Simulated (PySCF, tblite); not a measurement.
# C₅H₁₁GaO: geometry, infrared bands and NMR shifts

Aim: predict the infrared bands and NMR shifts of C₅H₁₁GaO (`C=[C]([GaH2])OCCC`).

Computed with tblite 0.8.0 and PySCF 2.14.0, with density-fitted response routines of our own, on a single molecule in the gas phase. Atoms are numbered from 0 throughout.

### 1 The molecule as given

18 atoms, charge 0, multiplicity 1; geometry from: force field or distance geometry start.

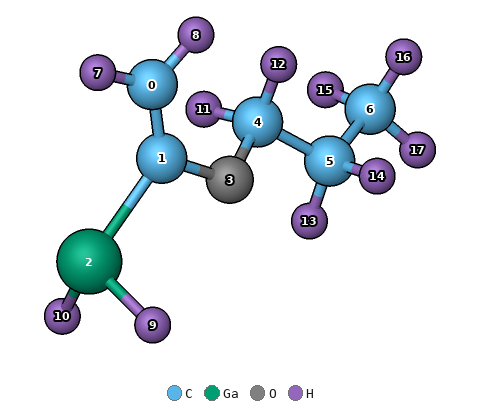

As it starts; carbon blue, gallium teal, oxygen grey, hydrogen purple, atoms numbered.

### 2 Optimising the geometry with GFN2-xTB

Job settings and geometry (Å):

```
{"job": {"kind": "relax", "xc": "GFN2-xTB", "basis": "xTB"}, "charge": 0, "multiplicity": 1}
C     -1.870200     0.862400    -1.740900
C     -1.885700     0.303900    -0.552900
Ga    -3.362700    -0.677000     0.472700
O     -0.773500     0.279500     0.284400
C      0.480500    -0.015800    -0.300700
C      1.469800     0.022800     0.812800
C      2.894000    -0.251200     0.408900
H     -2.781200     0.849700    -2.331000
H     -1.007300     1.351600    -2.166800
H     -3.488600     0.296500     1.774700
H     -3.163400    -2.167000     1.202900
H      0.349800    -0.988800    -0.799600
H      0.736100     0.792600    -1.046600
H      1.163700    -0.725900     1.595700
H      1.437300     1.027800     1.293900
H      2.994900    -1.230100    -0.116000
H      3.320800     0.579500    -0.169400
H      3.477000    -0.304300     1.366300
```

Started as:

```
OMP_NUM_THREADS=1 python probes_run.py task.json out
```

One launch serves the whole session: the jobs run in the order shown.

What it wrote:

```text
step      E/eV     max force
  0    -584.49239    1.792
  1    -584.66338    1.630
  2    -584.77893    1.385
  3    -584.92197    0.984
  4    -585.06851    0.800
  5    -585.15678    0.684
  6    -585.22220    0.543
  7    -585.26591    0.529
  8    -585.29430    0.358
  9    -585.31081    0.252
 10    -585.32360    0.315
 11    -585.33800    0.358
 12    -585.35495    0.345
 13    -585.37400    0.310
 14    -585.39501    0.407
 15    -585.41593    0.437
 16    -585.43269    0.285
 17    -585.44408    0.210
 18    -585.45234    0.192
 19    -585.45959    0.263
 20    -585.46670    0.268
 21    -585.47314    0.178
 22    -585.47830    0.163
 23    -585.48242    0.144
 24    -585.48590    0.139
 25    -585.48904    0.149
 26    -585.49210    0.122
 27    -585.49521    0.142
 28    -585.49807    0.149
 29    -585.50027    0.109
 30    -585.50180    0.086
 31    -585.50307    0.085
 32    -585.50458    0.096
 33    -585.50658    0.117
 34    -585.50904    0.151
 35    -585.51171    0.147
 36    -585.51421    0.108
 37    -585.51636    0.117
 38    -585.51837    0.117
 39    -585.52062    0.160
 40    -585.52316    0.158
 41    -585.52559    0.125
 42    -585.52759    0.141
 43    -585.52940    0.122
 44    -585.53137    0.122
 45    -585.53368    0.113
 46    -585.53572    0.095
 47    -585.53711    0.080
 48    -585.53816    0.093
 49    -585.53950    0.128
 50    -585.54118    0.138
 51    -585.54288    0.108
 52    -585.54426    0.077
 53    -585.54540    0.093
 54    -585.54662    0.113
 55    -585.54791    0.105
 56    -585.54895    0.074
 57    -585.54965    0.062
 58    -585.55024    0.066
 59    -585.55081    0.069
 60    -585.55132    0.057
 61    -585.55178    0.036
 62    -585.55217    0.044
 63    -585.55271    0.056
 64    -585.55343    0.080
 65    -585.55436    0.099
 66    -585.55561    0.097
 67    -585.55733    0.106
 68    -585.55940    0.114
 69    -585.56144    0.094
 70    -585.56304    0.085
 71    -585.56422    0.078
 72    -585.56530    0.081
 73    -585.56631    0.066
 74    -585.56704    0.066
 75    -585.56732    0.067
 76    -585.56761    0.043
 77    -585.56778    0.037
 78    -585.56806    0.028
 79    -585.56821    0.029
 80    -585.56843    0.030
 81    -585.56869    0.033
 82    -585.56891    0.033
 83    -585.56922    0.042
 84    -585.56954    0.037
 85    -585.56982    0.036
 86    -585.57007    0.040
 87    -585.57033    0.040
 88    -585.57063    0.049
 89    -585.57097    0.048
 90    -585.57136    0.044
 91    -585.57177    0.049
 92    -585.57214    0.037
 93    -585.57237    0.049
 94    -585.57256    0.036
 95    -585.57270    0.027
 96    -585.57288    0.024
 97    -585.57297    0.019
 98    -585.57306    0.021
 99    -585.57311    0.020
100    -585.57317    0.021
101    -585.57322    0.020
102    -585.57327    0.017
103    -585.57332    0.019
104    -585.57339    0.024
105    -585.57348    0.027
106    -585.57358    0.024
107    -585.57366    0.019
108    -585.57372    0.018
109    -585.57378    0.019
110    -585.57386    0.021
111    -585.57395    0.021
112    -585.57405    0.023
113    -585.57418    0.033
114    -585.57436    0.035
115    -585.57455    0.026
116    -585.57472    0.020
117    -585.57482    0.016
118    -585.57488    0.017
119    -585.57492    0.014
120    -585.57496    0.013
121    -585.57500    0.013
122    -585.57503    0.010
123    -585.57506    0.011
124    -585.57509    0.011
125    -585.57512    0.009
```

Relaxation path: (not every step is listed)

| step | energy from step 0 (eV) | largest force (eV/Å) |
| --- | --- | --- |
| 0 | 0.0000 | 1.7923 |
| 1 | -0.1710 | 1.6299 |
| 2 | -0.2865 | 1.3854 |
| 3 | -0.4296 | 0.9844 |
| 4 | -0.5761 | 0.8003 |
| 5 | -0.6644 | 0.6841 |
| 6 | -0.7298 | 0.5426 |
| 7 | -0.7735 | 0.5288 |
| 8 | -0.8019 | 0.3583 |
| 19 | -0.9672 | 0.2633 |
| 30 | -1.0094 | 0.0858 |
| 41 | -1.0332 | 0.1246 |
| 52 | -1.0519 | 0.0770 |
| 63 | -1.0603 | 0.0563 |
| 74 | -1.0747 | 0.0660 |
| 85 | -1.0774 | 0.0364 |
| 96 | -1.0805 | 0.0243 |
| 107 | -1.0813 | 0.0193 |
| 118 | -1.0825 | 0.0173 |
| 120 | -1.0826 | 0.0130 |
| 121 | -1.0826 | 0.0130 |
| 122 | -1.0826 | 0.0100 |
| 123 | -1.0827 | 0.0110 |
| 124 | -1.0827 | 0.0114 |
| 125 | -1.0827 | 0.0094 |

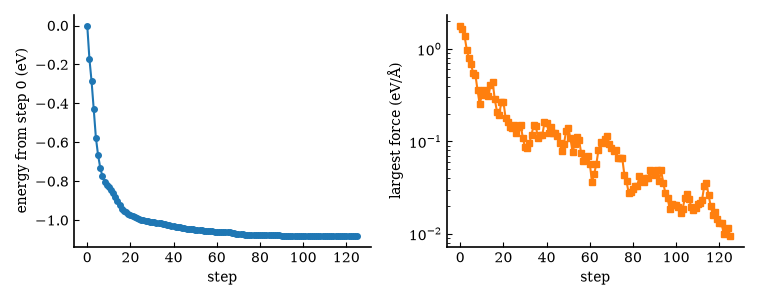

Energy and largest force along the relaxation.

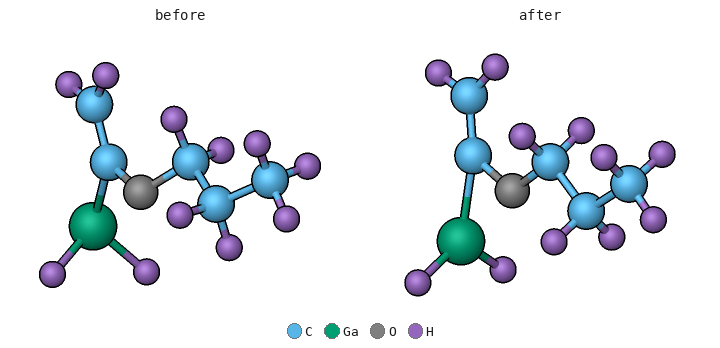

Before and after, at one scale.

Distances of close pairs at the start and the end, largest changes first:

```
   bond  before (Å)  after (Å)  change (Å)
 Ga2–O3       2.767      2.099      -0.668
Ga2–H10       1.671      1.559      -0.112
 Ga2–H9       1.631      1.558      -0.073
 C1–Ga2       2.048      1.978      -0.070
 C6–H17       1.122      1.086      -0.036
  C1–O3       1.392      1.426      +0.034
  C4–C5       1.490      1.523      +0.033
 C5–H13       1.126      1.093      -0.033
```

The final coordinates are the input of the step that follows.

### 3 Infrared spectrum with GFN2-xTB

Job settings and geometry (Å):

```
{"job": {"kind": "ir", "xc": "GFN2-xTB", "basis": "xTB"}, "charge": 0, "multiplicity": 1}
C     -1.862447     0.619313    -2.008282
C     -2.014137     0.241729    -0.750437
Ga    -2.848864    -0.322253     0.952063
O     -0.934920    -0.031426     0.140826
C      0.413752     0.103917    -0.291165
C      1.326145    -0.246628     0.877217
C      2.796107    -0.149154     0.491032
H     -2.734994     0.801680    -2.612028
H     -0.907517     0.762573    -2.494448
H     -3.014108     0.703490     2.112674
H     -3.100079    -1.837258     1.223381
H      0.595625    -0.572933    -1.135538
H      0.586874     1.137452    -0.616678
H      1.090449    -1.261340     1.208153
H      1.107120     0.433115     1.704412
H      3.028764    -0.847742    -0.309589
H      3.037452     0.855828     0.152255
H      3.426019    -0.384046     1.344495
```

What it wrote:

```text
mode    cm-1     km/mol
  1      59.9      0.02
  2      73.8      0.03
  3      80.5      1.06
  4     114.1      0.53
  5     165.2      2.02
  6     180.9      5.76
  7     229.1      0.01
  8     285.0     16.40
  9     296.3     10.28
 10     379.5     27.54
 11     397.9     25.61
 12     432.7    140.04
 13     438.8    124.49
 14     596.2      2.86
 15     694.8    351.86
 16     704.0     12.94
 17     799.4      6.11
 18     853.8     34.97
 19     873.0    122.57
 20     913.3      3.93
 21     940.0      9.44
 22    1015.5     28.95
 23    1068.6     83.50
 24    1095.1      1.20
 25    1136.7      8.02
 26    1145.3      2.54
 27    1223.1      0.93
 28    1262.9      0.24
 29    1291.0      3.28
 30    1348.2      0.53
 31    1396.2      2.37
 32    1415.2      2.03
 33    1480.6      0.78
 34    1490.7      0.65
 35    1500.1      4.98
 36    1501.4      3.02
 37    1642.0    172.69
 38    1673.7    716.63
 39    1683.2     36.73
 40    2900.5     31.65
 41    2917.1     20.50
 42    2969.0     35.61
 43    2980.8     28.19
 44    3035.9     43.37
 45    3038.8     29.33
 46    3048.6     60.66
 47    3052.1     25.30
 48    3118.1     15.73
```

Which atoms move in the most intense modes:

```csv
cm⁻¹,km/mol,atoms
433,140.0,"H9 44 %, H10 40 %"
439,124.5,"H9 36 %, H10 35 %, C1 21 %"
695,351.9,"H9 48 %, H10 47 %"
873,122.6,"O3 51 %, C1 16 %, C0 11 %"
1069,83.5,"C1 25 %, O3 21 %, H7 15 %, H8 14 %"
1642,172.7,"H10 58 %, H9 33 %"
1674,716.6,"H9 59 %, H10 38 %"
3049,60.7,H8 91 %
```

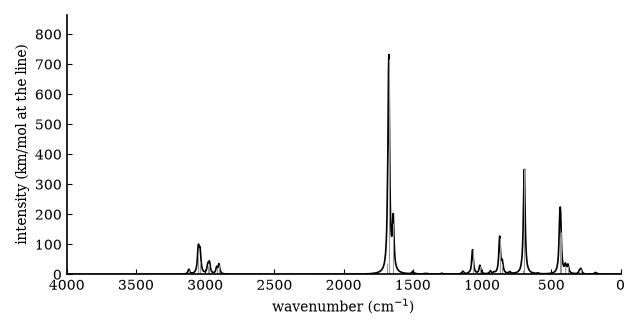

The infrared spectrum from these modes, unscaled. Lines are broadened to a width of 14 cm⁻¹ (Lorentzian).

### 4 Shielding tensors: PBE0/pcSseg-1

Settings changed since step 3:

```diff
@@ -1,2 +1,2 @@
-{"job": {"kind": "ir", "xc": "GFN2-xTB", "basis": "xTB"}, "charge": 0, "multiplicity": 1}
+{"job": {"kind": "nmr", "xc": "PBE0", "basis": "pcSseg-1"}, "charge": 0, "multiplicity": 1}
 C     -1.862447     0.619313    -2.008282
```

With the program's defaults for keys left out, this is: GIAO PBE0/pcSseg-1 NMR shielding, non-relativistic, gas phase.

What it wrote:

```text
coarse grid: 65688 points
cycle   1  E = -2196.2327942966  dE =  1.361e-01  |g| = 1.067e+00  |ddm| = 3.810e+00
cycle   2  E = -2196.1592436596  dE =  7.355e-02  |g| = 1.275e+00  |ddm| = 1.204e+00
cycle   3  E = -2196.3459634545  dE = -1.867e-01  |g| = 1.498e-01  |ddm| = 7.500e-01
cycle   4  E = -2196.3486768953  dE = -2.713e-03  |g| = 8.356e-02  |ddm| = 1.345e-01
cycle   5  E = -2196.3499200688  dE = -1.243e-03  |g| = 1.282e-02  |ddm| = 6.547e-02
cycle   6  E = -2196.3499523504  dE = -3.228e-05  |g| = 5.486e-03  |ddm| = 1.513e-02
cycle   7  E = -2196.3499595420  dE = -7.192e-06  |g| = 1.102e-03  |ddm| = 4.604e-03
final grid: 139632 points
cycle   8  E = -2196.3499923651  dE =  2.768e-07  |g| = 1.596e-03  |ddm| = 2.372e-03
cycle   9  E = -2196.3499912876  dE =  1.077e-06  |g| = 2.619e-03  |ddm| = 3.036e-03
cycle  10  E = -2196.3499929536  dE = -1.666e-06  |g| = 2.532e-04  |ddm| = 2.023e-03
cycle  11  E = -2196.3499929673  dE = -1.361e-08  |g| = 4.163e-05  |ddm| = 2.132e-04
cycle  12  E = -2196.3499929676  dE = -3.029e-10  |g| = 9.850e-06  |ddm| = 3.097e-05
converged SCF energy = -2196.3499929676

GIAO shielding tensors (ppm)
atom      isotropic    diamagn.    paramagn.     s11        s22        s33       span
  0 C       91.269     258.776    -167.507    -10.582    113.787    170.602    181.184
  1 C        4.510     256.736    -252.226   -104.174     15.811    101.894    206.068
  2 Ga    1481.195    2639.318   -1158.123   1220.271   1458.489   1764.824    544.553
  3 O      216.552     404.437    -187.885     81.354    271.572    296.731    215.377
  4 C      115.494     249.550    -134.055     93.468     94.955    158.060     64.592
  5 C      160.827     248.430     -87.603    146.091    164.908    171.481     25.390
  6 C      175.810     246.419     -70.609    168.732    169.944    188.754     20.023
  7 H       26.836      27.692      -0.856     24.886     25.428     30.194      5.308
  8 H       26.503      33.816      -7.313     23.594     24.504     31.411      7.816
  9 H       26.456      29.027      -2.570     20.067     22.415     36.887     16.820
 10 H       26.450      28.909      -2.459     20.152     22.237     36.961     16.809
 11 H       28.078      34.565      -6.487     23.763     28.855     31.615      7.852
 12 H       28.049      34.498      -6.449     23.786     28.803     31.559      7.773
 13 H       29.945      32.623      -2.679     24.846     30.305     34.683      9.836
 14 H       29.916      32.572      -2.657     24.854     30.215     34.678      9.824
 15 H       30.851      29.483       1.368     26.446     28.909     37.197     10.752
 16 H       30.876      29.472       1.405     26.433     28.995     37.201     10.768
 17 H       30.372      27.488       2.885     25.599     27.722     37.797     12.198
```

Wall time 66 s (1 thread of Arm Neoverse N1, shared host); peak memory 1 GiB.

The references, computed at this level on geometries of the same kind, shield at (ppm): 1H TMS 31.72, 13C TMS 186.9, 17O H2O 336.1. Their shielding less the atom's gives the shift. The references are single molecules in the gas phase, so shifts against H2O, NH3, PH3, H3PO4 or CFCl3 are not on the usual liquid scales and can be off by tens of ppm. Atoms listed in one row are averaged.

| atoms | environment | σ (ppm) | δ (ppm) |
| --- | --- | --- | --- |
| C1 | alkene carbon bearing oxygen | 4.5 | 182.4 |
| C0 | β carbon of an enol-ether or enamine type C=C | 91.3 | 95.7 |
| C4 | sp3 CH2 bonded to O | 115.5 | 71.4 |
| C5 | sp3 CH2 | 160.8 | 26.1 |
| C6 | methyl carbon | 175.8 | 11.1 |
| H9, H10 |  | 26.45 | 5.26 |
| H8 | hydrogen on a β carbon of an enol-ether or enamine type C=C | 26.50 | 5.21 |
| H7 | hydrogen on a β carbon of an enol-ether or enamine type C=C | 26.84 | 4.88 |
| H11, H12 | hydrogen on an sp3 CH2 bonded to O | 28.06 | 3.65 |
| H13, H14 | hydrogen on an sp3 CH2 | 29.93 | 1.79 |
| H15, H16, H17 | hydrogen on a methyl carbon | 30.70 | 1.02 |
| Ga2 |  | 1481 | – |
| O3 |  | 216.6 | 119.5 |

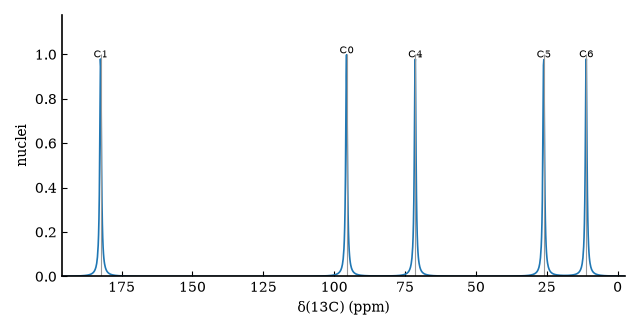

13C lines at the computed shifts, without couplings. Lines are broadened to a width of 0.69 ppm (Lorentzian).

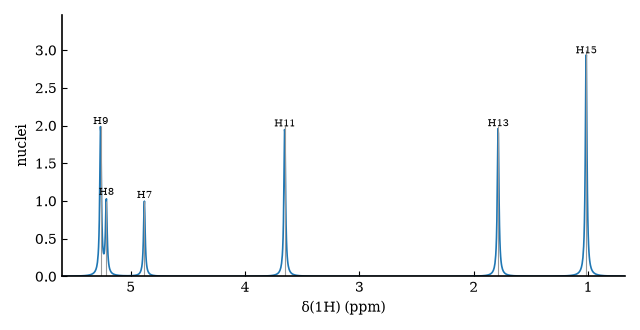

1H lines at the computed shifts, without couplings. Lines are broadened to a width of 0.02 ppm (Lorentzian).

Charges from the same density, by scheme (e):

```csv
atoms,Mulliken,IAO,Hirshfeld,ESP fit
C0,-0.23,-0.40,-0.15,-0.46
C1,-0.15,-0.07,-0.07,-0.16
Ga2,0.67,0.52,0.37,0.67
O3,-0.63,-0.32,-0.09,-0.27
C4,0.08,-0.05,0.02,0.21
C5,-0.29,-0.25,-0.07,0.08
C6,-0.28,-0.42,-0.11,-0.37
```

ESP fit charges:

C0 -0.46; C1 -0.16; Ga2 0.67; O3 -0.27; C4 0.21; C5 0.08; C6 -0.37; H7 0.19; H8 0.17; H9 -0.24; H10 -0.24; H11 0.05; H12 0.05; H13 0.02; H14 0.01; H15 0.08; H16 0.08; H17 0.11

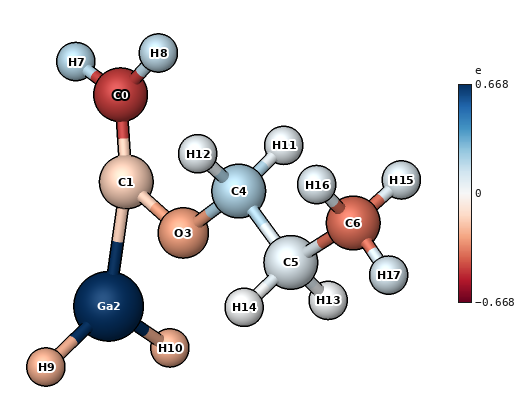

ESP fit charges, as colours on the atoms.

Mayer bond orders: C0–C1 1.97, C1–Ga2 0.64, C1–O3 0.77, O3–C4 0.83, C4–C5 1.04, C5–C6 1.06.

### 5 Summary of results

| quantity | value |
| --- | --- |
| strongest single infrared mode (GFN2-xTB) | 1674 cm⁻¹, 717 km/mol |
| zero-point energy (GFN2-xTB) | 87.1 kcal/mol |
| 13C shifts against TMS (PBE0/pcSseg-1) | 182.4, 95.7, 71.4, 26.1, 11.1 ppm |
| 1H shifts against TMS (PBE0/pcSseg-1, means over atoms taken as alike) | 5.26, 5.21, 4.88, 3.65, 1.79, 1.02 ppm |
| 17O shifts against H2O (PBE0/pcSseg-1) | 119.5 ppm |
| shieldings of Ga (PBE0/pcSseg-1) | Ga2 1481.2 ppm |

What this shows: The optimisation took 125 steps and gained 1.083 eV; among the close pairs (by a distance rule), Ga2–O3 changed most, from 2.767 to 2.099 Å. No mode is imaginary among the 48: a minimum at this level. The strongest single mode, at 1674 cm⁻¹, moves mainly H9 and H10. Unscaled tight-binding wavenumbers are off by several per cent, some by more. Its intensities can rank the bands wrongly. C1 (alkene carbon bearing oxygen) lies farthest downfield among carbon, at 182.4 ppm; an sp2 carbon further deshielded by the attached heteroatom. At PBE0/pcSseg-1: The widest tensor belongs to Ga2: span 545 ppm, with a paramagnetic part of -1158 ppm. Spin-orbit coupling is left out, which matters for shieldings and couplings at and beside the heavy atoms.
